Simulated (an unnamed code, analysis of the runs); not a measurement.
# linear Zr-Br chain: one bond drawn out, part 4 of 6

Aim: how does the conductance of a linear Zr-Br chain fall as one bond is opened?

unnamed code; DFT PBE, plane waves, PAW; relaxation of a chain's period (the session's first sound run).

So far, conductance of the junction (G₀): step 4 (transmission, stretch of the bond -0.2 Å) 0.935. Also conductance of the lead as this run defines it (G₀): step 3 (the perfect wire) 1.02.

## Step 5: Transmission, stretch of the bond 0.3 Å

Level of this step: DFT PBE, plane waves, PAW; transmission of a junction in a chain (unnamed code).

The bond is now opened by 0.3 Å, the other bonds kept.

The cell differs from the one that the last finished run ended in (c 31.181 → 31.681 Å).

The input, input.yaml:

```yaml
crystal:
  lattice:
    - [7.5, 0.0, 0.0]
    - [0.0, 7.5, 0.0]
    - [0.0, 0.0, 31.6808400514]
  atoms:
    - { symbol: Zr, position: [0.5, 0.5, 0.0], spin: 1.3 }
    - { symbol: Br, position: [0.5, 0.5, 0.082544213] }
    - { symbol: Zr, position: [0.5, 0.5, 0.165088426], spin: 1.3 }
    - { symbol: Br, position: [0.5, 0.5, 0.247632639] }
    - { symbol: Zr, position: [0.5, 0.5, 0.330176851], spin: 1.3 }
    - { symbol: Br, position: [0.5, 0.5, 0.412721064] }
    - { symbol: Zr, position: [0.5, 0.5, 0.504734723], spin: 1.3 }
    - { symbol: Br, position: [0.5, 0.5, 0.587278936] }
    - { symbol: Zr, position: [0.5, 0.5, 0.669823149], spin: 1.3 }
    - { symbol: Br, position: [0.5, 0.5, 0.752367361] }
    - { symbol: Zr, position: [0.5, 0.5, 0.834911574], spin: 1.3 }
    - { symbol: Br, position: [0.5, 0.5, 0.917455787] }
magnetization:
  spin_polarized: true
kpoints:
  mp_grid: { grid: [1, 1, 4] }
scf:
  occupations: { method: fermi_dirac, width: 0.05 }
hamiltonian:
  xc: pbe
output:
  transmission:
    e_range: [-2, 2]
    de: 0.035
    kmesh: [1, 1]
    reduced_basis: true
    leads: [[10, 0]]
  dos: { projected: true, e_range: [-4, 3] }
  write_potential: true
  write_density: true
  volumetric_format: npy
```

The run is started by

```sh
> dft run input.yaml --threads 4 --pin off --max-ram 8192MiB --backend cpu --events-out ev --progress --plain --runs-dir out
```

Numbers of over 12 decimals in the logs are rounded to 6 here.

Output:

```text
[...]
Crystal: 12 atoms, lattice volume = 1782.047 Å³
Basis set: ecut = 420 eV, 34801 PW (Γ)
Bands: 74, of which v1, the nominal top of the filled ones, is band 57 counted from 1 (56 counted from 0)
Symmetry: 8 space group operations
[...]
k-points: 3 of 4 (time reversal used)
[...]
Starting moments: Σ|m| = 7.8 μB on 6 of 12 sites
[...]
SCF iter  15: F=-41790.438252 eV  HF=-41790.438252 eV  |F-HF|=4.55e-8  |Δ(HF+E_count)|=   3.44e-8  Δρ=8.61e-7 (↑8.61e-7 ↓2.50e-7)  dr2=5.92e-8  dr2_m=3.25e-9  M=17.999 μB ∫|m|=18.472 μB  ethr=4.01e-11  ⟨swp⟩=3.0  Hψ=1353  notcnv=0
SCF 1, on 74 bands, converged in 15 iterations: F = -41790.438252 eV; the run's SCF on all bands comes behind
[...]
SCF converged after 15 iterations
Magnetization: 17.9991 μB (65.9996 up, 48.0004 down)
Absolute magnetization: 18.4721 μB (∫|ρ↑−ρ↓|, with the PAW one-centre terms)
[...]
Per-site moments (μB) at R_I (Å): [(1.300511, 1.078716), (-0.024680, 1.078716), (1.308249, 1.078716), (-0.030254, 1.078716), (1.271688, 1.078716), (-0.025986, 1.078716), (1.351079, 1.078716), (-0.029938, 1.078716), (1.300345, 1.078716), (-0.024340, 1.078716), (1.306241, 1.078716), (-0.027832, 1.078716)]
Free energy (F): -41790.438252 eV
[...]
Internal energy: -41790.303931 eV  (E = F + TS)
E sigma→0 (E₀):  -41790.371091 eV
Entropy (-TS):   -0.134322 eV (-11.193 meV/atom)
Fermi energy:    -0.929828 eV
[...]
--- Band table (eV; the first three rows and the last of 6) ---
  k-point 0 ↑: bands = [... 53 lower, -1.7689, -1.4608, -1.4544, -1.4544, -1.4460, -1.4394, -1.4099, -1.4038, ... 13 higher]
  k-point 1 ↑: bands = [... 53 lower, -1.7729, -1.4600, -1.4496, -1.4370, -1.4370, -1.4348, -1.4148, -1.3996, ... 13 higher]
  k-point 2 ↑: bands = [... 53 lower, -1.7823, -1.4590, -1.4523, -1.4306, -1.4192, -1.4037, -1.4037, -1.3962, ... 13 higher]
  k-point 2 ↓: bands = [... 53 lower, -0.1286, -0.0370, -0.0370, 0.0187, 0.0187, 0.3982, 0.4111, 0.4465, ... 13 higher]
Bands: 80, of which v1, the nominal top of the filled ones, is band 57 counted from 1 (56 counted from 0)
[...]
SCF iter   3: F=-41790.438253 eV  HF=-41790.438253 eV  |F-HF|=5.05e-8  |Δ(HF+E_count)|=   2.63e-9  Δρ=8.25e-7 (↑8.25e-7 ↓1.11e-7)  dr2=6.01e-8  dr2_m=2.74e-9  M=17.999 μB ∫|m|=18.472 μB  ethr=1.89e-11  ⟨swp⟩=6.8  Hψ=1291  notcnv=0
SCF 2 converged in 3 iterations: F = -41790.438253 eV  dr2 = 6.01e-8
transmission: 80 of 480 steps passed
transmission: 120 of 480 steps passed
[...]
transmission: 480 of 480 steps passed
Symmetry: 4 space group operations
[...]
SCF iter   3: F=—  HF=-41790.195959 eV  |F-HF|=—  |Δ(HF+E_count)|=   5.06e-2  Δρ=9.66e-4 (↑9.66e-4 ↓2.54e-4)  dr2=2.20e-1  dr2_m=3.59e-3  M=17.999 μB ∫|m|=18.484 μB  ethr=3.83e-6  ⟨swp⟩=1.0  Hψ=1644  notcnv=0
[...]
SCF converged after 18 iterations (15 of them on 74 bands)
Magnetization: 17.9991 μB (65.9996 up, 48.0004 down)
Absolute magnetization: 18.4721 μB (∫|ρ↑−ρ↓|, with the PAW one-centre terms)
[...]
Per-site moments (μB) at R_I (Å): [(1.300449, 1.078716), (-0.024680, 1.078716), (1.308304, 1.078716), (-0.030253, 1.078716), (1.271664, 1.078716), (-0.025989, 1.078716), (1.351048, 1.078716), (-0.029938, 1.078716), (1.300390, 1.078716), (-0.024339, 1.078716), (1.306269, 1.078716), (-0.027834, 1.078716)]
Free energy (F): -41790.438253 eV
[...]
Internal energy: -41790.303924 eV  (E = F + TS)
E sigma→0 (E₀):  -41790.371089 eV
Entropy (-TS):   -0.134329 eV (-11.194 meV/atom)
Fermi energy:    -0.929835 eV
[...]
--- Band table (eV; the first three rows and the last of 6) ---
  k-point 0 ↑: bands = [... 53 lower, -1.7689, -1.4608, -1.4544, -1.4544, -1.4461, -1.4394, -1.4099, -1.4039, ... 19 higher]
  k-point 1 ↑: bands = [... 53 lower, -1.7729, -1.4601, -1.4496, -1.4370, -1.4370, -1.4349, -1.4148, -1.3996, ... 19 higher]
  k-point 2 ↑: bands = [... 53 lower, -1.7823, -1.4590, -1.4524, -1.4306, -1.4192, -1.4037, -1.4037, -1.3962, ... 19 higher]
  k-point 2 ↓: bands = [... 53 lower, -0.1286, -0.0370, -0.0370, 0.0187, 0.0187, 0.3982, 0.4110, 0.4464, ... 19 higher]
--- Transmission ---
  basis      : 497 plane waves across, 40 finite elements along
  points     : 1, standing for a mesh of 1 x 1
[...]
crystal 0  : Br1Zr1, at the sites [10, 0], period 5.2301 Å, over 31.38 Å; its Hamiltonian steps by up to 24.3 meV
[...]
filled         : 30.8 meV under the level at which it is neutral
    channels       : 2.000000e0 up, 0.000000e0 down
[...]
slowest decay  : 0.2556 /Å at (0.0000, 0.0000)
  junction   : crystal 0 to crystal 0, 2.01 to 28.46 Å
    transmission   : 1.684598e0 up, 0.000000e0 down
[...]
conductance    : 1.1605e14 S/m² at 300 K (1.1565e14 on every other energy)
[...]
resistance     : 1.5189e-3 Ω µm² beyond half of each lead's own
```

Run time: 2.6 min. Hardware: 4 threads of Intel Xeon Platinum 8488C (Sapphire Rapids), shared host; peak memory 3.3 GiB; 9.4 min of CPU time.

Numbers from this step:

- energy at zero smearing: -41790.3711 eV
- absolute moment: 18.47 μB
- transmission at the energy nearest the Fermi level, spin up: 1.685
- step of the lead's Hamiltonian: 24.3 meV
- conductance of the lead as this run defines it: 1.023 G₀
- slowest decay in the lead at the energy nearest the Fermi level: 0.2556 Å⁻¹
- conductance of the junction: 0.8425 G₀

Table of transmission by energy, zero at the Fermi level:

| energy (eV) | spin up | spin down |
| --- | --- | --- |
| -2.0000 | 0 | 0 |
| -1.7550 | 0 | 0 |
| -1.5100 | 0 | 0 |
| -1.2650 | 0 | 0 |
| -0.9850 | 0.693 | 0 |
| -0.8800 | 0.853 | 0 |
| -0.7400 | 0 | 0 |
| -0.4950 | 1.60 | 0 |
| -0.4600 | 1.71 | 0 |
| -0.2500 | 1.64 | 0 |
| -0.0050 | 1.68 | 0 |
| 0.1000 | 1.75 | 0 |
| 0.2400 | 1.68 | 0 |
| 0.4850 | 1.67 | 0.582 |
| 0.7650 | 1.57 | 0.888 |
| 1.0100 | 0.443 | 1.69 |
| 1.2550 | 0.520 | 1.74 |
| 1.3950 | 0.725 | 2.53 |
| 1.5000 | 0.784 | 1.78 |
| 1.7450 | 0.856 | 2.28 |
| 1.7800 | 0.863 | 2.33 |

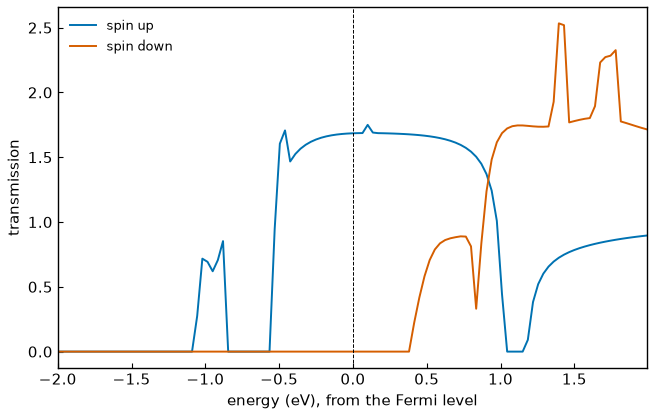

Transmission, plotted against energy.

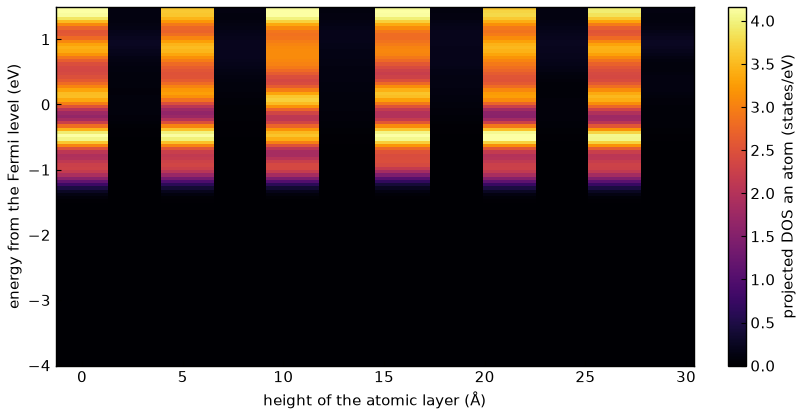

Projected DOS an atom over height of the atomic layer and energy from the Fermi level. Layers: Zr Br Zr Br Zr Br Zr Br Zr Br Zr Br (hydrogen named only where alone); broadened by a Gaussian of 0.15 eV, since few k-points sample the long cell.

Site moment by atom:

| atom | site moment (μB) |
| --- | --- |
| Zr1 | 1.30 |
| Br2 | -0.02 |
| Zr3 | 1.31 |
| Br4 | -0.03 |
| Zr5 | 1.27 |
| Br6 | -0.03 |
| Zr7 | 1.35 |
| Br8 | -0.03 |
| Zr9 | 1.30 |
| Br10 | -0.02 |
| Zr11 | 1.31 |
| Br12 | -0.03 |

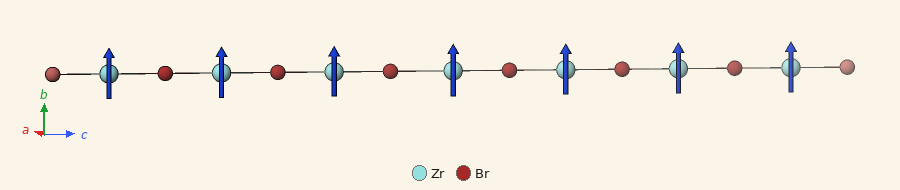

Site moment as arrows, the longest 1.35 μB. Up and down stand for the sign. Arrows give size and sign along the axis of quantisation, drawn up and down the page. Some periodic images of atoms are drawn too.

The conductance is 0.843 G₀, with 2 spin-up and 0 spin-down channels open in the lead. The conductance is 0.90 times that of the last run that gave one. The lead's Hamiltonian steps by 24.3 meV, which the program lets pass, though it counts in the error estimate.

## Step 6: Landauer integrals

This step: Landauer integrals over the computed T(E), interpolated linearly between its energies (analysis of the runs above).

Conductance and thermopower are moments of T(E) over the thermal window; sliding the window along E stands for a gate that leaves T(E) rigid.

This step gave:

| Quantity | Value |
| --- | --- |
| conductance at 300 K, interpolated from T(E) | 0.8430 G₀ |
| thermopower at 300 K | -0.5880 μV/K |
| Lorenz number over L0 | 1.002 |
| spin polarisation of the transmission | 100 % |

T(E) held rigid; rough near sharp steps of T(E). Table of conductance at 300 K by shift of the leads' level:

| shift of the leads' level (eV) | conductance at 300 K (G₀) |
| --- | --- |
| -1.00 | 0.294 |
| -0.75 | 0.00577 |
| -0.50 | 0.611 |
| -0.25 | 0.816 |
| 0.00 | 0.843 |
| 0.25 | 0.842 |
| 0.50 | 1.13 |
| 0.75 | 1.21 |
| 1.00 | 1.12 |
| 1.25 | 1.10 |
| 1.50 | 1.32 |

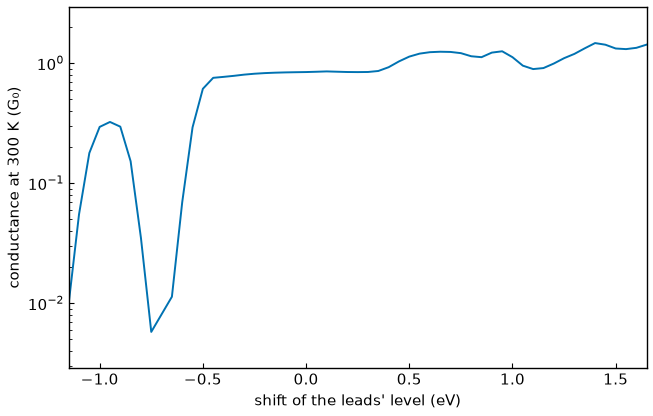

Conductance at 300 K against shift of the leads' level.

T(E) held rigid; rough near sharp steps of T(E). Thermopower at 300 K against shift of the leads' level:

| shift of the leads' level (eV) | thermopower at 300 K (μV/K) |
| --- | --- |
| -1.0 | -33.7 |
| -0.8 | 279 |
| -0.6 | -275 |
| -0.4 | -3.16 |
| -0.2 | -1.47 |
| 0.0 | -0.588 |
| 0.2 | 0.450 |
| 0.4 | -14.1 |
| 0.6 | -2.60 |
| 0.8 | 7.15 |
| 1.0 | 20.8 |
| 1.2 | -14.5 |
| 1.4 | -5.46 |
| 1.6 | -6.11 |

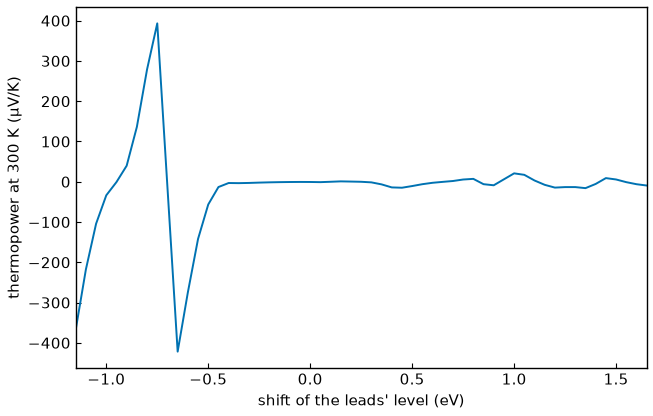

Thermopower at 300 K, plotted against shift of the leads' level.

The two levels move by half the bias each and T(E) is held rigid. Current from the zero-bias T(E) against bias:

| bias (V) | current from the zero-bias T(E) (μA) |
| --- | --- |
| 0.000 | 0 |
| 0.100 | 6.53 |
| 0.200 | 13.1 |
| 0.300 | 19.6 |
| 0.400 | 26.1 |
| 0.500 | 32.6 |
| 0.600 | 39.0 |
| 0.700 | 45.3 |
| 0.800 | 51.8 |
| 0.900 | 58.5 |
| 1.000 | 65.4 |
| 1.100 | 71.7 |
| 1.200 | 77.1 |
| 1.300 | 82.0 |
| 1.400 | 86.9 |
| 1.500 | 91.7 |
| 1.600 | 96.3 |
| 1.700 | 101 |
| 1.800 | 106 |
| 1.900 | 112 |
| 2.000 | 118 |

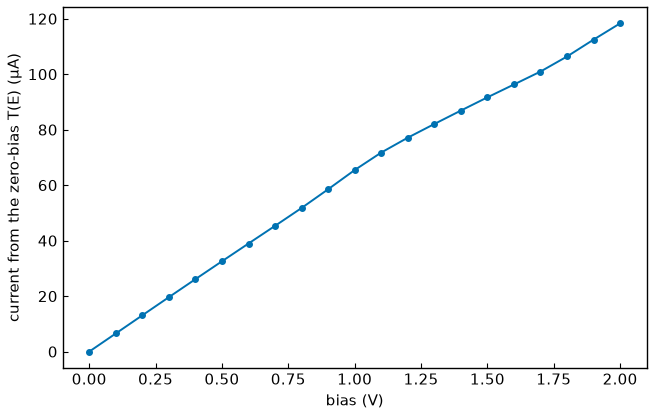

Current from the zero-bias T(E) against bias.

By hand, Mott's formula: S = −(π²k²T/3e) d ln T/dE, and π²k²T/3e = 7.33 μV/K × eV at 300 K. The computed T is 1.68 at -0.075 eV and 1.69 at +0.065 eV (both spins added), so d ln T/dE ≈ 0.0303 per eV and S ≈ -0.222 μV/K, against -0.588 from the integrals.

The thermopower is -0.588 μV/K. The Lorenz ratio is 1.00, where the Wiedemann-Franz law gives 1. Moving the level by up to 0.1 eV either way gives -0.99 to -0.062 μV/K.

## Step 7: The open system, stretch of the bond 0.7 Å

This step: DFT PBE, plane waves, PAW; transmission of a junction in a chain (unnamed code).

The bond is now opened by 0.7 Å, the other bonds kept.

The cell differs from the one that the last finished run ended in (c 31.681 → 32.081 Å).

input.yaml, the sections that differ from step 5:

```yaml
crystal:
  lattice:
    - [7.5, 0.0, 0.0]
    - [0.0, 7.5, 0.0]
    - [0.0, 0.0, 32.0808400514]
  atoms:
    - { symbol: Zr, position: [0.5, 0.5, 0.0], spin: 1.3 }
    - { symbol: Br, position: [0.5, 0.5, 0.08151501] }
    - { symbol: Zr, position: [0.5, 0.5, 0.16303002], spin: 1.3 }
    - { symbol: Br, position: [0.5, 0.5, 0.244545031] }
    - { symbol: Zr, position: [0.5, 0.5, 0.326060041], spin: 1.3 }
    - { symbol: Br, position: [0.5, 0.5, 0.407575051] }
    - { symbol: Zr, position: [0.5, 0.5, 0.510909939], spin: 1.3 }
    - { symbol: Br, position: [0.5, 0.5, 0.592424949] }
    - { symbol: Zr, position: [0.5, 0.5, 0.673939959], spin: 1.3 }
    - { symbol: Br, position: [0.5, 0.5, 0.755454969] }
    - { symbol: Zr, position: [0.5, 0.5, 0.83696998], spin: 1.3 }
    - { symbol: Br, position: [0.5, 0.5, 0.91848499] }
# magnetization, kpoints, scf, hamiltonian, output: as in step 5
```

Output:

```text
[...]
Crystal: 12 atoms, lattice volume = 1804.547 Å³
Basis set: ecut = 420 eV, 35395 PW (Γ)
Bands: 74, of which v1, the nominal top of the filled ones, is band 57 counted from 1 (56 counted from 0)
Symmetry: 8 space group operations
[...]
k-points: 3 of 4 (time reversal used)
[...]
Starting moments: Σ|m| = 7.8 μB on 6 of 12 sites
[...]
filled         : 28.7 meV under the level at which it is neutral
    channels       : 2.000000e0 up, 0.000000e0 down
[...]
slowest decay  : 0.2554 /Å at (0.0000, 0.0000)
  junction   : crystal 0 to crystal 0, 2.01 to 28.86 Å
    transmission   : 8.632270e-1 up, 0.000000e0 down
[...]
conductance    : 5.9385e13 S/m² at 300 K (5.9196e13 on every other energy)
[...]
resistance     : 9.7676e-3 Ω µm² beyond half of each lead's own
[key lines of the parts left out:]
SCF converged after 19 iterations (16 of them on 74 bands)
Magnetization: 17.9993 μB (65.9997 up, 48.0003 down)
Free energy (F): -41790.107693 eV
Fermi energy:    -0.986653 eV
```

Elapsed: 2.7 min, on 4 threads; peak memory 3.4 GiB.

The conductance is 0.431 G₀, with 2 spin-up and 0 spin-down channels open in the lead. The conductance is 0.51 times that of the last run that gave one. The lead's Hamiltonian steps by 62.2 meV, which the program calls too much for a lead.

## Step 8: Transmission, stretch of the bond 1.2 Å

The bond is now opened by 1.2 Å, the other bonds kept.

The cell differs from the one that the last finished run ended in (c 32.081 → 32.581 Å).

input.yaml, the sections that differ from step 7:

```yaml
crystal:
  lattice:
    - [7.5, 0.0, 0.0]
    - [0.0, 7.5, 0.0]
    - [0.0, 0.0, 32.5808400514]
  atoms:
    - { symbol: Zr, position: [0.5, 0.5, 0.0], spin: 1.3 }
    - { symbol: Br, position: [0.5, 0.5, 0.080264045] }
    - { symbol: Zr, position: [0.5, 0.5, 0.16052809], spin: 1.3 }
    - { symbol: Br, position: [0.5, 0.5, 0.240792134] }
    - { symbol: Zr, position: [0.5, 0.5, 0.321056179], spin: 1.3 }
    - { symbol: Br, position: [0.5, 0.5, 0.401320224] }
    - { symbol: Zr, position: [0.5, 0.5, 0.518415731], spin: 1.3 }
    - { symbol: Br, position: [0.5, 0.5, 0.598679776] }
    - { symbol: Zr, position: [0.5, 0.5, 0.678943821], spin: 1.3 }
    - { symbol: Br, position: [0.5, 0.5, 0.759207866] }
    - { symbol: Zr, position: [0.5, 0.5, 0.83947191], spin: 1.3 }
    - { symbol: Br, position: [0.5, 0.5, 0.919735955] }
# magnetization, kpoints, scf, hamiltonian, output: as in step 7
```

Output:

```text
[...]
Crystal: 12 atoms, lattice volume = 1832.672 Å³
Basis set: ecut = 420 eV, 35805 PW (Γ)
Bands: 74, of which v1, the nominal top of the filled ones, is band 57 counted from 1 (56 counted from 0)
Symmetry: 8 space group operations
[...]
k-points: 3 of 4 (time reversal used)
[...]
Starting moments: Σ|m| = 7.8 μB on 6 of 12 sites
[...]
filled         : 28.9 meV under the level at which it is neutral
    channels       : 2.000000e0 up, 0.000000e0 down
[...]
slowest decay  : 0.2552 /Å at (0.0000, 0.0000)
  junction   : crystal 0 to crystal 0, 3.22 to 30.58 Å
    transmission   : 2.592633e-1 up, 0.000000e0 down
[...]
conductance    : 1.7832e13 S/m² at 300 K (1.7772e13 on every other energy)
[...]
resistance     : 4.9013e-2 Ω µm² beyond half of each lead's own
[key lines of the parts left out:]
SCF converged after 19 iterations (16 of them on 74 bands)
Magnetization: 17.9994 μB (65.9997 up, 48.0003 down)
Free energy (F): -41789.835013 eV
Fermi energy:    -1.045342 eV
```

Wall time 2.8 min (4 threads); peak memory 3.4 GiB.

The conductance is 0.129 G₀, with 2 spin-up and 0 spin-down channels open in the lead. The conductance is 0.30 times that of the last run that gave one. The lead's Hamiltonian steps by 88.7 meV, which the program calls too much for a lead.

[end of part 4 of 6]

[Logs are printed without paths, hosts, clocks, repeated set-up lines and the standing remarks that a program may print on its own settings, such as how far it seeks lower states.]

[Hosts, paths, dates, database ids (printed as entryN), source tags and the programs' standing remarks are cut or masked in the printed files.]
